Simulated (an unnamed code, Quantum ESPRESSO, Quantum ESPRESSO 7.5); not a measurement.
# Band edges of Cl-SnSn-Cl chair, 1 layer under strain

Wanted: deformation of the bands of Cl-SnSn-Cl chair, 1 layer, driven from Python.

Main program and level: Quantum ESPRESSO 7.5; plane-wave DFT, PBE, GBRV ultrasoft pseudopotentials (geometry by the unnamed code with PAW datasets; geometry under PBE).

### Step 1. Starting point

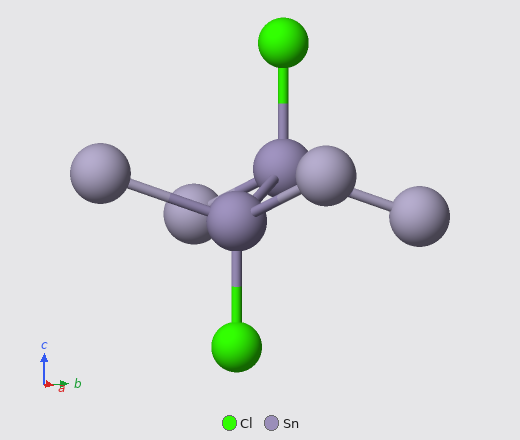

The cell as given, from the side, with the c axis up (chlorine green, tin purple). Some periodic images of atoms are drawn too.

The cell holds 4 atoms: 2 Cl and 2 Sn. Cell: a = 4.587 Å, b = 4.587 Å, c = 20.747 Å, α = 90.0°, β = 90.0°, γ = 120.0°. Vacuum lies along c.

This sheet is a model structure: its symmetry is held, and its stability is not tested here.

### Step 2. Geometry from the unnamed code

A relaxation in the unnamed code fixes the structure of this slab for the runs on it.

input.yaml reads:

```yaml
crystal:
  lattice:
    - [4.587, 0.0, 0.0]
    - [-2.2935, 3.9724585272, 0.0]
    - [0.0, 0.0, 20.7466666667]
  atoms:
    - { symbol: Cl, position: [0.6666666667, 0.3333333333, 0.361503856] }
    - { symbol: Sn, position: [0.6666666667, 0.3333333333, 0.4776670951] }
    - { symbol: Sn, position: [0.3333333333, 0.6666666667, 0.5223329049] }
    - { symbol: Cl, position: [0.3333333333, 0.6666666667, 0.638496144] }
kpoints:
  mp_grid: { grid: [6, 6, 1] }
hamiltonian:
  xc: pbe
scf:
  occupations: { method: fermi_dirac, width: 0.05 }
  convergence: { dr2_threshold: 1.0e-08 }
efield:
  axis: 3
  dipole_correction: true
  ramp_position: 0.97
  ramp_width: 0.04
relax:
  f_tol: 0.01
  cell: { fix: [c, alpha, beta] }
output:
  write_potential: true
  write_density: true
  volumetric_format: npy
```

Launch:

```bash
$ dft run input.yaml --threads 4 --pin off --max-ram 8192MiB --backend cpu --events-out ev --progress --plain --runs-dir out
```

Numbers of over 12 decimals in the logs are rounded to 6 here.

The log of the run:

```text
Warning: relax.cell: scf.convergence.dr2_threshold = 1e-8 eV is looser than the 4e-10 eV advised for a relaxation that steers and ends on the stress (1e-10 eV for each atom of the cell: 4). What an SCF threshold leaves in a stress goes as its square root, and in the free energy as the threshold itself, and one threshold admits the most on a small cell: [figures from the program's tests cut] Set scf.convergence.dr2_threshold to 4e-10 eV or tighter. The threshold is an SCF's pass mark: one that does not reach it within its budget of iterations ends unconverged, or closes short of it on a stop that the run arms, and scf.convergence.dr2_threshold's page says what that costs each kind of run
Engine: dft, aarch64-unknown-linux-gnu
Pseudopotentials: kind: paw
Pseudopotential: Cl, paw, valence charge 7, recommended cutoff 420 eV (normal), Cl.paw
Pseudopotential: Sn, paw, valence charge 14, recommended cutoff 420 eV (normal), Sn.paw
Functional definition: PBE
  parameter kappa = 0.804
  parameter beta = 0.066725
  exchange = pbe_x(kappa = kappa, mu = beta*pi^2/3)
  correlation = pbe_c(beta = beta)
Crystal: 4 atoms, lattice volume = 378.039 Å³
Basis set: ecut = 420 eV, 7419 PW (Γ), exchange–correlation on 64×64×288 points (8 copies of the dense FFT grid, shifted against one another)
Bands: 26, of which v1, the nominal top of the filled ones, is band 21 counted from 1 (20 counted from 0)
Symmetry: 6 space group operations
k-points: 7 of 36 (time reversal used)
Non-local potential: Cl, projectors of the file, l = 0: 2, l = 1: 2, l = 2: 2
Non-local potential: Sn, projectors of the file, l = 0: 2, l = 1: 2, l = 2: 2, l = 3: 2
PAW form: soft (Blöchl's): semilocal exchange-correlation on the pseudo side does not see the compensation charge
PAW one-centre angular grid: Cl, 110 points (default); XC on 64 Gauss nodes
PAW one-centre angular grid: Sn, 590 points (default); XC on 64 Gauss nodes
Initial density: superposition of atomic densities (neutral atoms: chi_scale 0, normalization atom), corrected by the library's trained network
Initial wavefunctions: pseudopotential atomic-orbital guess
Functional: x = pbe(κ = 0.804, μ = 0.219515), c = pbe(β = 0.066725)
SCF iter   1: F=—  HF=-14209.544438 eV  |F-HF|=—  |Δ(HF+E_count)|=         —  Δρ=2.76e-3  dr2=1.52e-1  ethr=1.77e-3  p=0.000 e·Å  D=9.77e-5 V/Å  ΔV_dip=-0.00 eV  dr2_dipole=1.37e-8  V_vac-E_F(+/−)=6.61/6.61 eV  ⟨swp⟩=9.9  Hψ=1072  notcnv=0
efield: sawtooth ramp at fractional position 0.9700 (set: `efield.ramp_position`, or a place that a band, a saddle search or an elastic batch's reference lends), width 0.0400; the density the first Hamiltonian is built on has a dipole p = 0.000 e·Å; the dipole correction subtracts the counter field D = 9.77e-5 V/Å, which shifts the + side's vacuum level by -0.00 eV against the − side's; the planar-averaged density in the ramp window peaks in size at 4.0e-6 e/Å³
preconditioner: auto → LDOS  [insulator: Δε(μ)=0.225 eV  Ē_g=9.063 eV  σ=0.050 eV  W_gap=0.80  n_scr=54 (ndim 8)  ℏωp=9.0 eV  f_vac=0.617  D(μ)=0.27/eV (n_scr^D=2)  ε∞_Penn≈2.0  β→1.0]
SCF iter   2: F=—  HF=-14209.604551 eV  |F-HF|=—  |Δ(HF+E_count)|=   6.01e-2  Δρ=5.16e-3  dr2=3.75e-1  ethr=3.62e-4  p=0.000 e·Å  D=5.73e-5 V/Å  ΔV_dip=-0.00 eV  dr2_dipole=7.19e-8  V_vac-E_F(+/−)=5.47/5.47 eV  ⟨swp⟩=4.0  Hψ=367  notcnv=0  defer=3  recentre
SCF iter   3: F=—  HF=-14209.512574 eV  |F-HF|=—  |Δ(HF+E_count)|=   9.20e-2  Δρ=3.87e-4  dr2=1.35e-3  ethr=3.62e-4  p=0.000 e·Å  D=2.52e-5 V/Å  ΔV_dip=-0.00 eV  dr2_dipole=6.53e-10  V_vac-E_F(+/−)=6.13/6.13 eV  ⟨swp⟩=3.3  Hψ=338  notcnv=0  defer=3
SCF iter   4: F=—  HF=-14209.512716 eV  |F-HF|=—  |Δ(HF+E_count)|=   1.42e-4  Δρ=1.52e-4  dr2=7.85e-5  ethr=3.20e-6  p=0.000 e·Å  D=2.82e-6 V/Å  ΔV_dip=-0.00 eV  dr2_dipole=1.85e-10  V_vac-E_F(+/−)=6.09/6.09 eV  ⟨swp⟩=3.0  Hψ=382  notcnv=0  defer=2
SCF iter   5: F=—  HF=-14209.512737 eV  |F-HF|=—  |Δ(HF+E_count)|=   2.13e-5  Δρ=3.50e-5  dr2=4.55e-6  ethr=1.87e-7  p=0.000 e·Å  D=3.51e-6 V/Å  ΔV_dip=-0.00 eV  dr2_dipole=5.00e-10  V_vac-E_F(+/−)=6.08/6.08 eV  ⟨swp⟩=2.0  Hψ=258  notcnv=0  defer=2
SCF iter   6: F=—  HF=-14209.512878 eV  |F-HF|=—  |Δ(HF+E_count)|=   1.41e-4  Δρ=9.60e-6  dr2=4.91e-7  ethr=1.08e-8  p=-0.000 e·Å  D=-3.77e-6 V/Å  ΔV_dip=0.00 eV  dr2_dipole=1.08e-9  V_vac-E_F(+/−)=6.08/6.08 eV  ⟨swp⟩=3.0  Hψ=365  notcnv=0  defer=2
SCF iter   7: F=—  HF=-14209.512878 eV  |F-HF|=—  |Δ(HF+E_count)|=   1.98e-7  Δρ=2.83e-6  dr2=2.15e-8  ethr=1.17e-9  p=0.000 e·Å  D=3.27e-6 V/Å  ΔV_dip=-0.00 eV  dr2_dipole=7.51e-10  V_vac-E_F(+/−)=6.08/6.08 eV  ⟨swp⟩=2.0  Hψ=328  notcnv=0  defer=2
SCF iter   8: F=-14209.512878 eV  HF=-14209.512878 eV  |F-HF|=9.06e-10  |Δ(HF+E_count)|=   1.28e-7  Δρ=7.95e-7  dr2=8.47e-9  ethr=2.38e-11  p=-0.000 e·Å  D=-5.51e-6 V/Å  ΔV_dip=0.00 eV  dr2_dipole=1.77e-9  V_vac-E_F(+/−)=6.08/6.08 eV  ⟨swp⟩=9.6  Hψ=1181  notcnv=0
SCF 1 converged in 8 iterations: F = -14209.512878 eV  dr2 = 8.47e-9
  greatest PAW one-centre occupation: 0.991 electrons in one spin orbital (limit 2), on the Sn atom at site 2 (counted from 0), in its partial waves of l = 2
relax step   1: F+E_penalty+E_count = -14209.51287797 eV  Δ(F+E_penalty+E_count) = +0.000e0 eV  max|allowed force component| = 6.070e-1 eV/Å  Δτ_max = 0.0000 Å  P = +0.297 GPa  Ω = 378.039 Å³  fix = [c, alpha, beta]  reactions: c -1.351 GPa  (8 SCF iters, accepted)
Crystal: 4 atoms, lattice volume = 404.856 Å³
Basis set: ecut = 420 eV, 7851 PW (Γ), exchange–correlation on 64×64×288 points (8 copies of the dense FFT grid, shifted against one another)
Initial density: handed on by an earlier stage of this run
Initial wavefunctions: those handed on with the density
iter 1 solved again at ethr=3.40e-4 eV; its pass at ethr=3.10e-3 eV (dr2=1.43e-1 eV) is discarded
SCF iter   1: F=—  HF=-14209.715602 eV  |F-HF|=—  |Δ(HF+E_count)|=         —  Δρ=6.79e-3  dr2=1.47e-1  ethr=3.40e-4  p=-0.000 e·Å  D=-5.25e-6 V/Å  ΔV_dip=0.00 eV  dr2_dipole=2.03e-9  V_vac-E_F(+/−)=6.36/6.36 eV  ⟨swp⟩=1.7  Hψ=1266  notcnv=0
efield: sawtooth ramp at fractional position 0.9700 (set: `efield.ramp_position`, or a place that a band, a saddle search or an elastic batch's reference lends), width 0.0400; the density the first Hamiltonian is built on has a dipole p = -0.000 e·Å; the dipole correction subtracts the counter field D = -5.25e-6 V/Å, which shifts the + side's vacuum level by +0.00 eV against the − side's; the planar-averaged density in the ramp window peaks in size at 9.2e-8 e/Å³
[...]
SCF iter   8: F=-14209.750022 eV  HF=-14209.750022 eV  |F-HF|=3.45e-9  |Δ(HF+E_count)|=   1.54e-8  Δρ=2.50e-7  dr2=2.84e-10  ethr=2.38e-11  p=0.000 e·Å  D=1.21e-6 V/Å  ΔV_dip=-0.00 eV  dr2_dipole=4.24e-14  V_vac-E_F(+/−)=6.21/6.21 eV  ⟨swp⟩=8.9  Hψ=1082  notcnv=0
SCF 3 converged in 8 iterations: F = -14209.750022 eV  dr2 = 2.84e-10
relax step   3: F+E_penalty+E_count = -14209.75002158 eV  Δ(F+E_penalty+E_count) = -6.782e-2 eV  max|allowed force component| = 5.746e-1 eV/Å  Δτ_max = 0.0506 Å  P = +0.120 GPa  Ω = 441.271 Å³  energy of the carried Pulay correction = -2.732e-3 eV  fix = [c, alpha, beta]  reactions: c +0.578 GPa  (8 SCF iters, accepted)
[...]
relax step   4: F+E_penalty+E_count = -14209.76922099 eV  Δ(F+E_penalty+E_count) = -1.920e-2 eV  max|allowed force component| = 1.926e-1 eV/Å  Δτ_max = 0.0301 Å  P = +0.075 GPa  Ω = 438.182 Å³  energy of the carried Pulay correction = -2.608e-3 eV  fix = [c, alpha, beta]  reactions: c +0.226 GPa  (7 SCF iters, accepted)
[...]
relax step   5: F+E_penalty+E_count = -14209.77176894 eV  Δ(F+E_penalty+E_count) = -2.548e-3 eV  max|allowed force component| = 5.065e-3 eV/Å  Δτ_max = 0.0170 Å  P = -0.006 GPa  Ω = 440.395 Å³  energy of the carried Pulay correction = -2.697e-3 eV  fix = [c, alpha, beta]  reactions: c -0.008 GPa  (6 SCF iters, accepted)
Basis set: ecut = 420 eV, 8571 PW (Γ), exchange–correlation on 72×72×288 points (8 copies of the dense FFT grid, shifted against one another)
Initial wavefunctions: pseudopotential atomic-orbital guess (no wavefunctions were taken with the density)
iter 1 solved again at ethr=3.77e-7 eV; its pass at ethr=3.10e-3 eV (dr2=1.58e-4 eV) is discarded
SCF iter   1: F=—  HF=-14209.775083 eV  |F-HF|=—  |Δ(HF+E_count)|=         —  Δρ=7.23e-5  dr2=3.16e-6  ethr=3.77e-7  p=0.000 e·Å  D=1.26e-7 V/Å  ΔV_dip=-0.00 eV  dr2_dipole=4.82e-13  V_vac-E_F(+/−)=6.43/6.43 eV  ⟨swp⟩=3.7  Hψ=1593  notcnv=0
efield: sawtooth ramp at fractional position 0.9700 (set: `efield.ramp_position`, or a place that a band, a saddle search or an elastic batch's reference lends), width 0.0400; the density the first Hamiltonian is built on has a dipole p = 0.000 e·Å; the dipole correction subtracts the counter field D = 1.26e-7 V/Å, which shifts the + side's vacuum level by -0.00 eV against the − side's; the planar-averaged density in the ramp window peaks in size at 3.3e-7 e/Å³
preconditioner: auto → LDOS  [insulator: Δε(μ)=1.056 eV  Ē_g=7.021 eV  σ=0.050 eV  W_gap=0.52  n_scr=54 (ndim 8)  ℏωp=7.5 eV  f_vac=0.657  D(μ)=0.60/eV (n_scr^D=2)  ε∞_Penn≈2.1  β→1.0]
SCF iter   2: F=—  HF=-14209.775363 eV  |F-HF|=—  |Δ(HF+E_count)|=   2.79e-4  Δρ=1.61e-5  dr2=8.16e-7  ethr=7.53e-9  p=-0.000 e·Å  D=-1.37e-7 V/Å  ΔV_dip=0.00 eV  dr2_dipole=1.70e-13  V_vac-E_F(+/−)=6.43/6.43 eV  ⟨swp⟩=2.0  Hψ=330  notcnv=0
SCF iter   3: F=—  HF=-14209.775362 eV  |F-HF|=—  |Δ(HF+E_count)|=   7.68e-7  Δρ=5.96e-6  dr2=1.66e-7  ethr=1.94e-9  p=0.000 e·Å  D=1.17e-7 V/Å  ΔV_dip=-0.00 eV  dr2_dipole=4.75e-17  V_vac-E_F(+/−)=6.43/6.43 eV  ⟨swp⟩=2.0  Hψ=330  notcnv=0
SCF iter   4: F=-14209.775362 eV  HF=-14209.775362 eV  |F-HF|=3.91e-8  |Δ(HF+E_count)|=   3.11e-7  Δρ=1.42e-6  dr2=7.96e-9  ethr=2.38e-11  p=0.000 e·Å  D=1.22e-7 V/Å  ΔV_dip=-0.00 eV  dr2_dipole=4.21e-15  V_vac-E_F(+/−)=6.43/6.43 eV  ⟨swp⟩=10.4  Hψ=1430  notcnv=0
SCF 6 converged in 4 iterations: F = -14209.775362 eV  dr2 = 7.96e-9
relax step   6: F+E_penalty+E_count = -14209.77536226 eV  Δ(F+E_penalty+E_count) = -3.593e-3 eV  max|allowed force component| = 7.619e-3 eV/Å  Δτ_max = 0.0000 Å  P = -0.002 GPa  Ω = 440.395 Å³  fix = [c, alpha, beta]  reactions: c -0.010 GPa  stress off target by 1.73e-3 GPa on what of the cell is left free  SCF on the basis re-selected at this cell (its energy is not comparable with the rows above)  (4 SCF iters)
basis re-selected at this cell: Δ(F+E_penalty+E_count) = -3.593e-3 eV, ΔP = +0.004 GPa vs the last step (what re-selecting the basis moved, of the pressure what is left beyond the Pulay correction that the steps carried, after the strain that the cell walked since its last selection, with what the two solves' SCF thresholds leave and, on support functions, any second-order correction that the steps lacked; it is no measure of the basis error at this ecutwfc). The dense FFT grid was sized anew with the basis: this SCF ran on 36×36×144 points, the steps before it on 32×32×144, so part of this shift can come from that change (see relax.cell in the input reference). [rest of the remark cut]
WARN: The output density's exchange-correlation potential varies sharply where the density is thin. Do not read a vacuum level from v_tot or v_xc, or from such a field of the output density. On a cell that repeats whose density bears no net charge and no dipole along the vacuum's axis use v_es (v_loc + v_h of the components); under efield.dipole_correction with no amplitude use v_es + v_field, which holds any externa [...]
SCF converged after 4 iterations
Free energy (F): -14209.775362 eV
Harris-Foulkes:  -14209.775362 eV  (|F-HF|=3.91e-8)
Internal energy: -14209.770897 eV  (E = F + TS)
E sigma→0 (E₀):  -14209.773130 eV
Entropy (-TS):   -0.004465 eV (-1.116 meV/atom)
Fermi energy:    -3.238951 eV
Dipole field:    D = 0.000000 V/Å  (p = 0.000000 e·Å, saw-weighted, corrected)
Work function:   Φ+ = 6.4275 eV   Φ− = 6.4275 eV
Levels:          The Fermi level and band energies are counted from a zero that moves with the ramp; work functions are not
--- Per-component energies (eV) ---
  E_band       = -677.783846
  E_kinetic    = 692.308749
  E_local      = -17133.663085  (includes V_loc(G=0)·N_el)
  E_nonlocal   = -6.929014
  E_hartree    = 8455.020457
  E_xc         = -976.248907
  E_vxc        = -431.932599  (∫ρ·V_xc dr)
  E_paw        = -9593.268450  (= ΣΔE_a)
  E_vpaw       = -707.617938  (= ΣTr[D̂ρ^β])
  E_aug_tail   = 0.000180  (compensation charges beyond the density's cutoff)
  E_efield     = 0.000000  (sawtooth field / dipole correction)
  E_vefield    = -0.000002  (∫n·V_field dr)
  E_ewald      = 4353.009172
  E_smearing   = -0.004465  (= −TS)
  E_closure    = 0.000000  (closes the sum)
  Σ components = -14209.775362   (vs F -14209.775362, Δ=0.00e0)
--- Forces (eV/Å), atoms counted from 1 ---
  atom   1  Cl     0.00000000     0.00000000     0.00594776
  atom   2  Sn     0.00000000     0.00000000    -0.00761569
  atom   3  Sn     0.00000000    -0.00000000     0.00761917
  atom   4  Cl     0.00000000    -0.00000000    -0.00595119
  max |Σ_I F_I| component: 4.55e-8 eV/Å
--- Stress (GPa, compression-positive) ---
        0.001729       0.000000       0.000000
        0.000000       0.001729      -0.000000
        0.000000      -0.000000      -0.009970
  P = ⅓ Tr σ = -0.0022 GPa (-0.022 kbar)
--- Band table (eV; the first three rows and the last of 7) ---
  k-point 0: bands = [... 17 lower, -5.3469, -5.3469, -3.9206, -3.2426, -3.2426, -1.2409, -0.0379, -0.0379, ... 1 higher]
  k-point 1: bands = [... 17 lower, -5.3821, -5.3550, -4.7471, -3.4940, -2.1869, -1.0601, 0.0690, 0.6327, ... 1 higher]
  k-point 2: bands = [... 17 lower, -5.4376, -5.3770, -5.1584, -3.8355, -1.9657, -0.5938, 1.1215, 1.8047, ... 1 higher]
  k-point 6: bands = [... 17 lower, -5.5273, -5.3059, -5.3059, -4.5044, 0.1910, 0.1910, 0.8961, 0.8961, ... 1 higher]
--- Relaxed structure (5 steps of the walk, 5 accepted, 1 SCFs on fresh bases) ---
  F+E_penalty+E_count = -14209.77536226 eV   max|allowed force component| = 7.619e-3 eV/Å   (the final SCF, on the basis selected at the relaxed cell)
  cell:  # Å, volume = 440.3953 Å³
    - [4.950874, 0, 0]
    - [-2.475437, 4.287583, 0]
    - [0, 0, 20.7466666667]
  atoms:
    - { symbol: Cl, position: [0.666667, 0.333333, 0.369505] }
    - { symbol: Sn, position: [0.666667, 0.333333, 0.484114] }
    - { symbol: Sn, position: [0.333333, 0.666667, 0.515886] }
    - { symbol: Cl, position: [0.333333, 0.666667, 0.630495] }
```

Elapsed: 8.6 s, on 4 threads of Arm Neoverse V2, shared host; peak memory 0.68 GiB.

Relaxation path:

```tsv
step	energy less that of the first step (eV)	largest force component (eV/Å)	pressure (GPa)	volume (Å³)
1	0.0000	0.6070	0.30	378.04
2	-0.1693	0.3175	0.77	404.86
3	-0.2371	0.5746	0.12	441.27
4	-0.2563	0.1926	0.07	438.18
5	-0.2589	0.0051	-0.01	440.40
6*	-0.2625	0.0076	0.00	440.40
```

Relaxation steps marked * repeat the geometry before them on a plane-wave basis chosen anew for their cell, so energy and pressure can jump there.

Forces are held to the 6 operations that the run works with; a distortion that breaks them can't arise in this run.

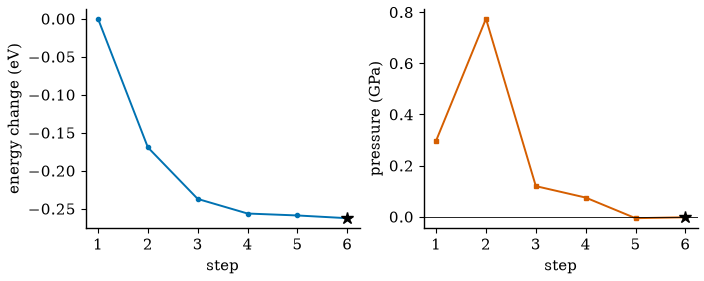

Energy and pressure along the relaxation. Stars mark steps on a basis chosen anew.

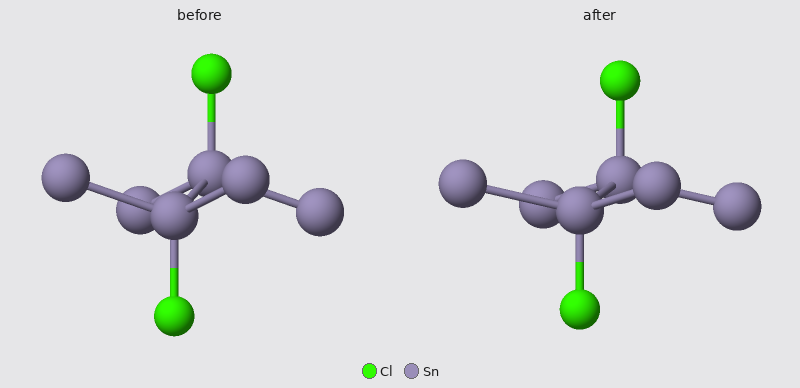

The structure before and after the relaxation, drawn at the same scale.

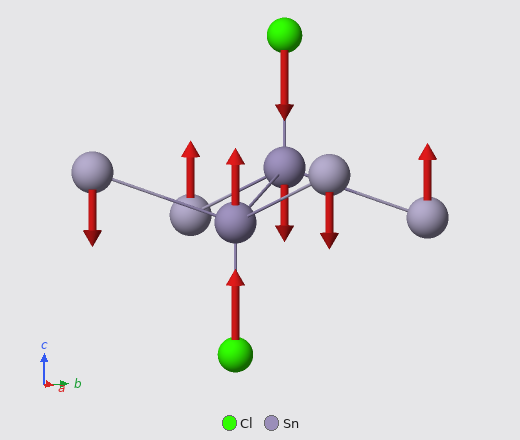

Displacements in the relaxation, exaggerated, measured against the changing cell; the longest in the cell stands for 0.17 Å. Some periodic images of atoms are drawn too.

```tsv
cell as run	before	after	change
a (Å)	4.587	4.951	+7.9 %
b (Å)	4.587	4.951	+7.9 %
```

The atoms that moved most (Å, along periodic axes as changes of fractional coordinates times the final cell, across vacuum about the mean position):

```tsv
atom	dx	dy	dz	length
Cl1	0.000	0.000	0.166	0.166
Cl4	0.000	0.000	-0.166	0.166
Sn3	0.000	0.000	-0.134	0.134
Sn2	0.000	0.000	0.134	0.134
```

The relaxed structure:

```cif
data_structure
_symmetry_space_group_name_H-M 'P 1'
_symmetry_Int_Tables_number 1
_cell_length_a 4.9509
_cell_length_b 4.9509
_cell_length_c 20.7467
_cell_angle_alpha 90.000
_cell_angle_beta 90.000
_cell_angle_gamma 120.000
_cell_volume 440.40
loop_
_atom_site_label
_atom_site_type_symbol
_atom_site_fract_x
_atom_site_fract_y
_atom_site_fract_z
_atom_site_occupancy
Cl1 Cl 0.66667 0.33333 0.36951 1
Sn2 Sn 0.66667 0.33333 0.48411 1
Sn3 Sn 0.33333 0.66667 0.51589 1
Cl4 Cl 0.33333 0.66667 0.63050 1
```

Read from the output:

```
free energy                     : -14209.7754 eV
energy at zero smearing         : -14209.7731 eV
smearing term TS                : 0.004465 eV
Fermi energy                    : -3.239 eV
symmetry operations             : 6
work function of the upper face : 6.428 eV
work function of the lower face : 6.428 eV
dipole along the normal         : 4.40e-7 e·Å
```

(Part 1 of 2 ends here.)

[Logs are printed without paths, hosts, clocks, repeated set-up lines and the standing remarks that a program may print on its own settings, such as how far it seeks lower states.]

[Hosts, paths, dates, database ids (printed as entryN), source tags and the programs' standing remarks are cut or masked in the printed files.]

[Maps of the electrostatic potential energy from the unnamed code leave out the sawtooth potential of an applied field or a dipole correction, so their vacuum need not be flat; planar profiles and work functions include it.]
